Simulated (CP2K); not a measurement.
**PM3 run of SnTe (SMILES [Sn][Te])**

What is the vertical electron affinity of SnTe at PM3? 

The results are computed with CP2K 2026.2.

6 further runs of the same task are left out: 4 that didn't finish, 2 set aside as unsound or not needed.

## (1) Starting point

The species is SnTe (2 atoms), meant as a singlet with charge 0. SMILES: `[Sn][Te]`. The coordinates come from a PBE0-D4/def2-TZVP relaxation.

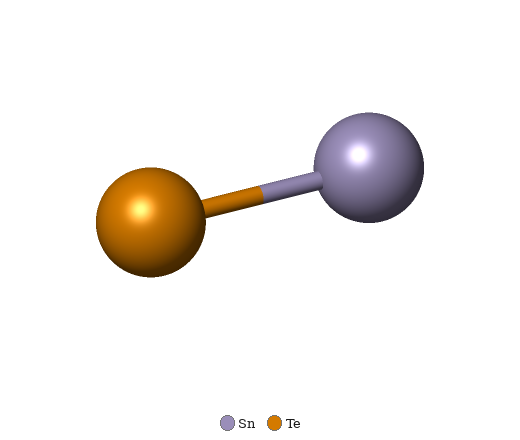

Viewed from a chosen angle; tin purple, tellurium orange.

## (2) A single-point energy at PM3

Contents of qs.inp:

```
&force_eval
   method Quickstep
   &dft
      charge 0
      multiplicity 1
      # Quickstep
      &qs
         method PM3
         eps_default 1.0E-10
         &se
            &coulomb
               cutoff [angstrom] 50
               rc_range [angstrom] 0
            &end coulomb
            &exchange
               cutoff [angstrom] 50
               rc_range [angstrom] 0
            &end exchange
         &end se
      &end qs
      # isolated system
      &poisson
         periodic NONE
         poisson_solver ANALYTIC
      &end poisson
      # SCF settings
      &scf
         scf_guess ATOMIC
         eps_scf 1.0E-06
         max_scf 40
         &ot ON
            minimizer DIIS
            preconditioner FULL_SINGLE_INVERSE
         &end ot
         &outer_scf
            eps_scf 1.0E-06
            max_scf 10
         &end outer_scf
      &end scf
      # extra output
      &print
         &moments
            periodic F
            reference COM
            max_moment 1
         &end moments
         &mo_cubes
            nlumo 5
            nhomo -1
            write_cube F
         &end mo_cubes
         &hirshfeld OFF
         &end hirshfeld
      &end print
   &end dft
   &subsys
      # vacuum box
      &cell
         abc [angstrom] 8 8 10.5
         periodic NONE
      &end cell
      &coord
         Sn     4.000000     4.000000     3.991055
         Te     4.000000     4.000000     6.508945
      &end coord
   &end subsys
&end force_eval

&global
   project_name qs
   run_type ENERGY
   print_level MEDIUM
&end global
```

Started as:

```bash
$ OMP_NUM_THREADS=1 cp2k.psmp qs.inp > qs.out
```

What it wrote:

```text
CP2K| version string:                                       CP2K version 2026.2
[...]
 GLOBAL| Method name                                                        CP2K
[...]
 GLOBAL| Run type                                                         ENERGY
[...]
                             - Atoms:                                          2
[...]
                             - Spherical basis functions:                      8
[...]
 Number of electrons:                                                         10
[...]
     1 OT DIIS     0.80E-01    0.0     0.11683034        -8.9237323161 -8.92E+00
[...]
     5 OT DIIS     0.80E-01    0.0     0.00000060        -9.1805346468 -2.84E-11
  *** SCF run converged in     5 steps ***
  Core-core repulsion energy [eV]:                            121.44942815866141
  Core Hamiltonian energy [eV]:                              -408.88403836394707
  Two-electron integral energy [eV]:                           75.23911584570061
  Electronic energy [eV]:                                    -371.26448044109674
  Total energy [eV]:                                         -249.81505228243532
  Atomic reference energy [eV]:                               252.15137231579681
  Heat of formation [kcal/mol]:                                53.87682414860710
[...]
 SE_DIPOLE| Moment [Debye]          0.00000274       0.00000018       2.58002483
 SE_DIPOLE| Derivative [a.u.]       0.00000000       0.00000000       0.00000000
 *** WARNING in qs_scf_post_se.F:140 :: Printing of MO cube files not ***
 *** implemented for Semi-Empirical method.                           ***
 ENERGY| Total FORCE_EVAL ( QS ) energy [hartree]             -9.180534646798018
[...]
```

Run time: 0.42 s. Hardware: 1 thread of Arm Neoverse V2, shared host.

## (3) The doublet anion

Contents of gas.inp:

```
&GLOBAL
  PROJECT_NAME gas
  RUN_TYPE ENERGY
  PRINT_LEVEL MEDIUM
&END GLOBAL
&FORCE_EVAL
  METHOD QUICKSTEP
  &DFT
    CHARGE -1
    MULTIPLICITY 2
    UKS T
    # Quickstep
    &QS
      METHOD PM3
      EPS_DEFAULT 1.0E-10
      &SE
        &COULOMB
          CUTOFF [angstrom] 50
          RC_RANGE [angstrom] 0
        &END COULOMB
        &EXCHANGE
          CUTOFF [angstrom] 50
          RC_RANGE [angstrom] 0
        &END EXCHANGE
      &END SE
    &END QS
    &POISSON
      PERIODIC NONE
      POISSON_SOLVER ANALYTIC
    &END POISSON
    # SCF settings
    &SCF
      SCF_GUESS ATOMIC
      EPS_SCF 1.0E-06
      MAX_SCF 40
      &OT ON
        MINIMIZER DIIS
        PRECONDITIONER FULL_SINGLE_INVERSE
      &END OT
      &OUTER_SCF
        EPS_SCF 1.0E-06
        MAX_SCF 10
      &END OUTER_SCF
    &END SCF
    # extra output
    &PRINT
      &MOMENTS
        PERIODIC F
        REFERENCE COM
        MAX_MOMENT 1
      &END MOMENTS
      &MO_CUBES
        NLUMO 5
        NHOMO -1
        WRITE_CUBE F
      &END MO_CUBES
      &HIRSHFELD OFF
      &END HIRSHFELD
    &END PRINT
  &END DFT
  # structure
  &SUBSYS
    &CELL
      ABC [angstrom] 8 8 10.5
      PERIODIC NONE
    &END CELL
    &COORD
      Sn     4.000000     4.000000     3.991055
      Te     4.000000     4.000000     6.508945
    &END COORD
  &END SUBSYS
&END FORCE_EVAL
```

Started as:

```bash
$ OMP_NUM_THREADS=1 cp2k.psmp gas.inp > gas.out
```

What it wrote:

```text
CP2K| version string:                                       CP2K version 2026.2
[...]
 GLOBAL| Method name                                                        CP2K
[...]
 GLOBAL| Run type                                                         ENERGY
[...]
                             - Atoms:                                          2
[...]
                             - Spherical basis functions:                      8
[...]
 Number of electrons:                                                          6
[...]
     1 OT DIIS     0.80E-01    0.0     0.05150144        -9.0425748540 -9.04E+00
[...]
    12 OT DIIS     0.80E-01    0.0     0.00000071        -9.2889987077 -2.57E-10
  *** SCF run converged in    12 steps ***
  Core-core repulsion energy [eV]:                            121.44942815866141
  Core Hamiltonian energy [eV]:                              -427.69755513684908
  Two-electron integral energy [eV]:                          106.96323499999352
  Electronic energy [eV]:                                    -374.21593763685235
  Total energy [eV]:                                         -252.76650947819093
  Atomic reference energy [eV]:                               252.15137231579681
  Heat of formation [kcal/mol]:                               -14.18540108047466
[...]
 SE_DIPOLE| Moment [Debye]         -0.00698388       0.37662979      -4.95716344
 SE_DIPOLE| Derivative [a.u.]       0.00000000       0.00000000       0.00000000
 *** WARNING in qs_scf_post_se.F:140 :: Printing of MO cube files not ***
 *** implemented for Semi-Empirical method.                           ***
 ENERGY| Total FORCE_EVAL ( QS ) energy [hartree]             -9.288998707696724
[...]
```

Wall time 1.5 s (1 thread of Arm Neoverse V2, shared host).

## (4) Summary of results

Level: PM3.

| quantity | value |
| --- | --- |
| singlet SnTe: total energy | -9.18053 Eh |
| singlet SnTe: dipole moment | 2.58 D |
| singlet SnTe: heat of formation | 53.9 kcal/mol |
| doublet anion: total energy | -9.28900 Eh |
| doublet anion: heat of formation | -14.2 kcal/mol |
| vertical electron affinity (to the doublet anion) | 2.951 eV |

**Reading.** At fixed nuclei the extra electron is bound by 2.95 eV (285 kJ/mol). A minimal valence basis can't be trusted even for the sign of an electron affinity.
